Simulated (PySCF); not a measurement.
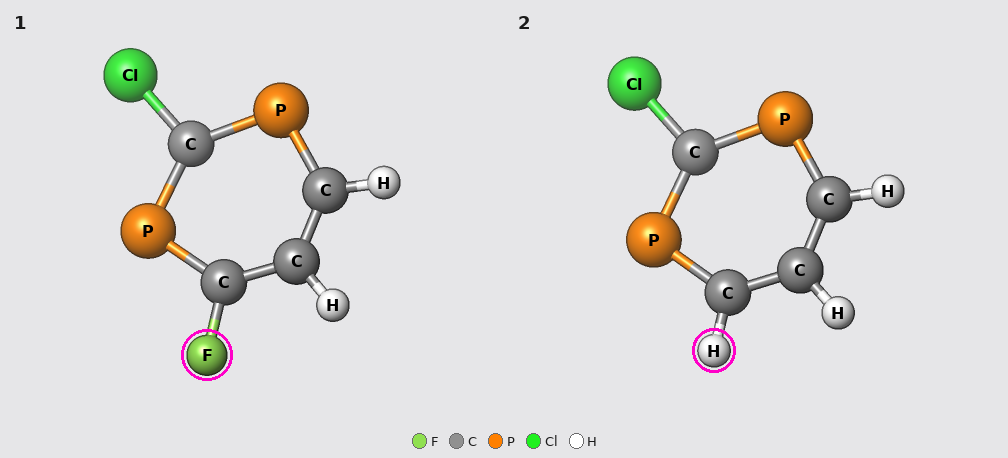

2 molecules with one skeleton, seen from the same side and at one scale; the atom that differs is circled. Charge 0, singlet. Computed geometries: GFN2-xTB optimisations, one conformation each. Properties computed with PySCF 2.14.0.

One atom differs, called X below: F in panel 1, H in panel 2. Their formulas are C4H2ClFP2 (`Fc1ccpc(Cl)p1`), C4H3ClP2 (`Clc1pcccp1`).

### In which is the dipole moment larger (CAM-B3LYP/def2-SVPD)?

In panel 2 (X = H).

### In which is the length of X–C larger (GFN2-xTB)?

In panel 1 (X = F).

Give the values. With GFN2-xTB: length of X–C (Å), angle X–C–C (°). With CAM-B3LYP/def2-SVPD: dipole moment (D), HOMO energy (Kohn–Sham orbital) (eV), HOMO–LUMO gap (eV), mean static polarisability (bohr³), lowest vertical singlet excitation (eV).

```tsv
quantity	1 (F)	2 (H)	2 − 1
length of X–C (Å)	1.356	1.084	−0.272
angle X–C–C (°)	115.8	117.1	+1.3
dipole moment (D)	2.19	2.97	+0.78
HOMO energy (Kohn–Sham orbital) (eV)	−8.60	−8.56	+0.04
HOMO–LUMO gap (eV)	7.10	7.25	+0.15
mean static polarisability (bohr³)	109.2	108.2	−1.0
lowest vertical singlet excitation (eV)	3.98	4.06	+0.08
```

The geometry is semi-empirical. Around P such bond lengths and angles can be off by a tenth of an ångström or more and by several degrees, and values that hang on the shape move with them.

Time and hardware: 3 timed runs behind this (inputs of 10 atoms) needed 40 to 66 s of wall time each, on one thread of Arm Neoverse V1 (where recorded). Some hosts were shared with other jobs, which can slow a run.
